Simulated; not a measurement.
GaAsN: geometry relaxation

GaAsN (slab, 3 atoms in the cell), set up with DFT PBE+D3(BJ), scalar-relativistic, plane waves, PAW, PAW set soft_1.

The input holds or restrains some coordinates. Forces given for the steps count only the free coordinates.

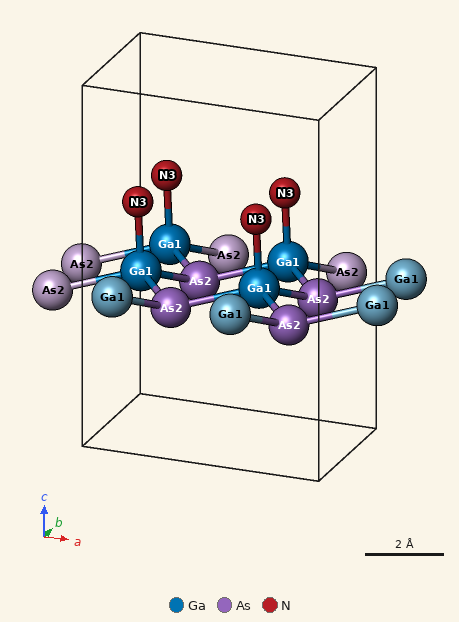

**Figure 1.** The starting structure (ball-and-stick view of the 2 × 2 repeat of the cell, with the vacuum cut short, seen slightly off an axis; neighbours outside the cell are drawn fainter; atoms are numbered from 1 in the order of the input). An atom can appear more than once, as a periodic image. Near neighbours in the periodic cell (some may lie outside the picture): Ga has 3 As at 2.40 Å and 1 N at 1.93 Å; As has 3 Ga at 2.40 Å; N has 1 Ga at 1.93 Å.

Outcome

```tsv
quantity	value
outcome	refused by the program
hardware	1 thread of Arm Neoverse V2, 24 GiB of memory available, shared host
```

What went wrong

The program refused the input: “invalid value for `relax.constraints`: `sites: []` names no atom of the resolved cell”

The input
```yaml
crystal:
  lattice:
    - [4.0241507487, 0.0, 0.0]
    - [-2.0120753743, 3.485016777, 0.0]
    - [0.0, 0.0, 16.0876032423]
  atoms:
    - { symbol: Ga, position: [0.3333333333, 0.6666666667, 0.2851638727] }
    - { symbol: As, position: [0.6666666667, 0.3333333333, 0.248638653] }
    - { symbol: "N", position: [0.3333333333, 1.5555555556, 0.4020240396], spin: 3.0 }
basis:
  ecutwfc: 420
kpoints:
  mp_grid: { grid: [9, 9, 1] }
hamiltonian:
  xc: pbe
  pseudopotentials: { kind: paw, paw: { folder: soft_1 } }
  dispersion: d3bj
scf:
  occupations: { method: gaussian, width: 0.05 }
output:
  forces: true
  eigenvalues: true
  populations: true
magnetization:
  spin_polarized: true
relax:
  adjacent_minimum: "off"
  f_tol: 0.025
  max_steps: 30
  constraints: [{ sites: [] }, { sites: [2], fix: xy }]
efield:
  axis: 3
  dipole_correction: true
  ramp_width: 0.04
```

Run as:
```bash
dft run input.yaml --threads 1 --pin off --max-ram 3072MiB --backend cpu --events-out ev --progress --plain --runs-dir out
```

Log
```
Error: invalid value for `relax.constraints`: `sites: []` names no atom of the resolved cell
```

The PBE+D3(BJ) relaxation behind this (3 atoms in its input) lasted 0.06 s of wall time on one thread of Arm Neoverse V2. The machine was shared, and the program was a development build.
